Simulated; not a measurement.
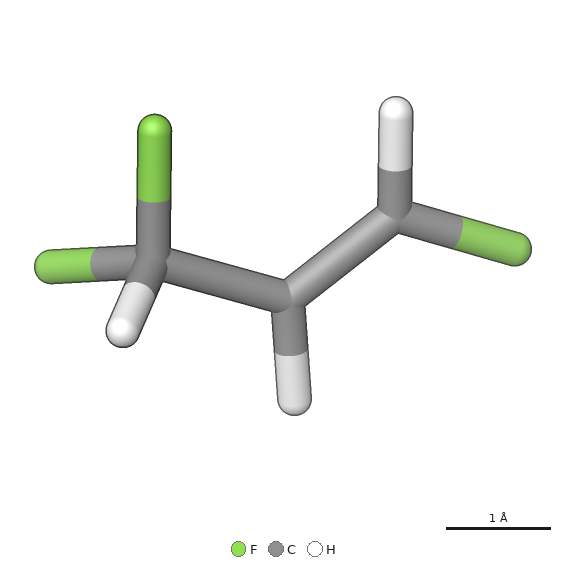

The picture shows the input geometry.

Input:

```yaml
crystal:
  periodic: [false, false, false]
  atoms:
    - {symbol: F, position_ang: [1.506137, -2.081453, -0.055177]}
    - {symbol: C, position_ang: [1.060764, -0.836903, 0.088876]}
    - {symbol: C, position_ang: [-0.203670, -0.525389, -0.119383]}
    - {symbol: C, position_ang: [-0.714306, 0.860383, 0.042862]}
    - {symbol: F, position_ang: [-1.284969, 1.284949, -1.117992]}
    - {symbol: F, position_ang: [0.285956, 1.726949, 0.342710]}
    - {symbol: H, position_ang: [1.835844, -0.142428, 0.388604]}
    - {symbol: H, position_ang: [-0.921615, -1.281739, -0.413504]}
    - {symbol: H, position_ang: [-1.475642, 0.949332, 0.826005]}
basis:
  gaussian: {orbitals: def2-SVP}
hamiltonian: {xc: {name: r2SCAN}}
md: {timestep: 0.5 fs, n_steps: 50, ensemble: nvt_langevin, temperature: 300, initial_velocities: maxwell_boltzmann, friction: 0.01, seed: 356}
```

It was started with:

```sh
dft run in.yaml --threads 4 --pin off --events-out ev --progress --plain --max-ram 10444MiB
```

Output (its end):

```
mean field -11295.34309505 eV, -415.0962024845 hartree, gradient 2.4e-5 eV, S^2 0.000000; 1 other end points of the search recorded, 0 dependent functions left out
the calculation of the forces begins
reference -11295.34310152 eV, -415.0962027223 hartree; 24, 24 occupied and 75, 75 virtual orbitals, 1092 factors
md step    50: t =    25.00 fs  T =   126.8 K  F+E_penalty+E_count = -11295.34309505 eV  E_kin = 0.147550 eV  (29 SCF iters)
Total energy: -11295.34310152 eV, -415.0962027223 hartree
Atom 0 at     1.494675    -2.111716    -0.159323 Å, force     0.141374    -0.797137     0.125422 eV/Å
Atom 1 at     1.107505    -0.891670     0.095045 Å, force    -1.785196     2.570971    -0.343182 eV/Å
Atom 2 at    -0.187124    -0.468569    -0.088780 Å, force     1.959869    -2.570350     0.353507 eV/Å
Atom 3 at    -0.681329     0.894957     0.055549 Å, force    -0.971799     0.320930    -0.605943 eV/Å
Atom 4 at    -1.209872     1.327025    -1.140849 Å, force     0.074749    -0.070430    -0.267678 eV/Å
Atom 5 at     0.296783     1.743716     0.374031 Å, force     0.693474     0.577815     0.481078 eV/Å
Atom 6 at     1.912457    -0.188696     0.385185 Å, force    -0.095987    -0.409935    -0.081988 eV/Å
Atom 7 at    -0.899571    -1.280488    -0.303861 Å, force    -0.101319     0.369924    -0.211940 eV/Å
Atom 8 at    -1.531749     0.991334     0.745697 Å, force     0.084835     0.008212     0.550725 eV/Å
Dipole moment:    -0.023188    -0.170467     0.277173 e Å
```

The calculation finished and met its thresholds.

Time and hardware: the run behind this (9 atoms in its input) needed 62 s of wall time on 4 threads of Arm Neoverse V2. The host was shared, and the program was a development build.
